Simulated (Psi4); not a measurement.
Field calculation of C$_{2}$H$_{3}$Al

- system: C$_{2}$H$_{3}$Al (AlH2(CCH)), SMILES [H][Al]([H])[C]#C
- method: BLYP/aug-cc-pVTZ-DK, RKS, sfX2C, in an applied electric field (Psi4 1.11)

The geometry comes from this level: GFN2-xTB.

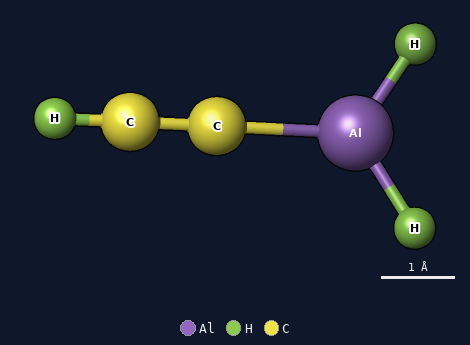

The structure (ball-and-stick view, seen at a tilt). Sticks mark near contacts. Bond lengths as drawn: Al–C 1.94 Å, Al–H 1.55 Å, C–C 1.21 Å and C–H 1.06 Å.

**Input file (c2h3al.in)**
```
memory 1600 MB

molecule geom {
  0 1
  Al
  H 1 1.549986
  H 1 1.550589 2 114.9433
  C 1 1.943607 2 122.45081 3 -179.99638
  C 4 1.213785 2 154.60146 1 -179.58102
  H 5 1.055997 2 161.61131 1 -179.81127
  symmetry c1
  no_reorient
  no_com
}

set {
  reference rks
  perturb_h true
  perturb_with dipole
  perturb_dipole [0.0, 0.0, 0.01]
  docc [16]
  relativistic x2c
}

energy("blyp/aug-cc-pVTZ-DK")
```

Run on 1 thread of AMD EPYC (Zen 3), 24 GiB of memory available, shared host.

Launch command:
```bash
psi4 c2h3al.in c2h3al.out -n 1
```

**Output**
```
Psi4 1.11 release

Relativistic analytic gradients are not implemented yet, re-routing to finite differences.

   => Loading Basis Set <=

    Name: AUG-CC-PVTZ-DK
    Role: ORBITAL
    Keyword: BASIS

RuntimeError:
Fatal Error: Got 16 alpha electrons, expected 14.
DOCC and SOCC must specify the occupation of all electrons or none.

Printing out the relevant lines from the Psithon --> Python processed input file:
    core.set_global_option("PERTURB_H", "true")
    core.set_global_option("PERTURB_WITH", "dipole")
    core.set_global_option("PERTURB_DIPOLE", [0.0, 0.0, 0.01])
    core.set_global_option("DOCC", [16])
    core.set_global_option("RELATIVISTIC", "x2c")
--> energy("blyp/aug-cc-pVTZ-DK")

!----------------------------------------------------------------------------------!
!                                                                                  !
! Fatal Error: Got 16 alpha electrons, expected 14.                                !
! DOCC and SOCC must specify the occupation of all electrons or none.              !
!                                                                                  !
!----------------------------------------------------------------------------------!

    Psi4 run time: 0:00:00.20
```

**What the run reported**

- outcome: refused by the program

**What went wrong**

Some settings of this run were drawn to be unusual or wrong (docc set to [16]). The program refused the input: “Fatal Error: Got 16 alpha electrons, expected 14. DOCC and SOCC must specify the occupation of all electrons or none.”

The Psi4 run behind this (6 atoms in its input) lasted 1.4 s of wall time on one thread of AMD EPYC 7B13 (Zen 3). The machine was shared with other jobs.
